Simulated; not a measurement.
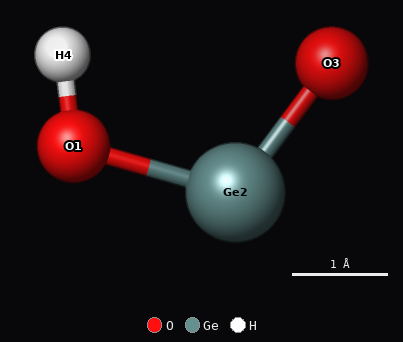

*The input geometry (ball-and-stick view, seen on its broad side; atoms are numbered from 1 in the order of the input). Sticks mark near contacts.*

Bond lengths as drawn: Ge–O 1.70 to 1.77 Å and H–O 0.97 Å.

# GeHO2: single-point calculation

The run: single-point calculation of GeHO2, multiplicity 2. Method and program: MP2/def2-TZVPP, UHF.

The geometry was optimised with wB97X-V/def2-SVP.

## The program's output
```
Functional definition: HF
  name "HF"
  exchange = exact_x
  correlation = 0
807 factors; integrals over basis functions are off by at most 1.1e-3 eV
mean field evaluation 1: about -60557.8643 eV, gradient 4.0e1 eV
mean field evaluation 2: about -60557.8677 eV, gradient 4.0e1 eV
mean field evaluation 4: about -60564.3031 eV, gradient 6.0e0 eV
mean field evaluation 8: about -60564.8360 eV, gradient 1.4e0 eV
mean field evaluation 16: about -60565.2877 eV, gradient 9.8e-1 eV
mean field evaluation 32: about -60565.2675 eV, gradient 1.6e0 eV
mean field evaluation 64: about -60565.2393 eV, gradient 2.8e0 eV
mean field evaluation 96: about -60565.2994 eV, gradient 1.6e-2 eV
mean field -60565.29944399 eV, -2225.7337019322 hartree, gradient 1.6e-6 eV, S^2 0.775153; 9 other end points of the search recorded, 0 dependent functions left out
11 core orbitals not correlated: weight in the atoms' cores, before any rotation towards them, 1.000 or more for the frozen orbitals, at most 0.000 for the correlated occupied ones
reference -60565.29944399 eV, -2225.7337019322 hartree; 14, 13 occupied and 99, 100 virtual orbitals, 807 factors
second order -17.98687031 eV of doubles, -0.00000000 eV of singles
Total energy: -60583.28631430 eV, -2226.3947072241 hartree
```

This output came from the following input.

## Input file
```yaml
crystal:
  periodic: [false, false, false]
  atoms:
    - {symbol: O, position_ang: [-1.386467, -0.112239, -0.379520]}
    - {symbol: Ge, position_ang: [-0.269043, -0.828770, 0.797773]}
    - {symbol: O, position_ang: [1.296710, -0.185045, 0.622304]}
    - {symbol: H, position_ang: [-0.957601, 0.539254, -0.953957]}
basis:
  gaussian:
    orbitals: def2-TZVPP
magnetization:
  spin_polarized: true
  initial_magnetization: 1
correlation:
  method: mp2
  frozen_orbitals: {Ge: 9, H: 0, O: 1}
```

Command:
```bash
dft run input.yaml --threads 1 --pin off --max-ram 3480MiB --events-out events.jsonl --progress --plain --runs-dir runs
```

## Results in brief

```csv
quantity,value
outcome,converged
total energy,−2226.394707 hartree
SCF energy,−2225.733702 hartree
MP2 energy,−2226.394707 hartree
correlation energy,−0.661005 hartree
basis functions,124
⟨S²⟩,0.775
SCF solution under orbital rotations,stable
hardware,"1 thread of Arm Neoverse V2, 24 GiB of memory available, shared host"
wall time,12 s
peak memory,0.25 GiB
```
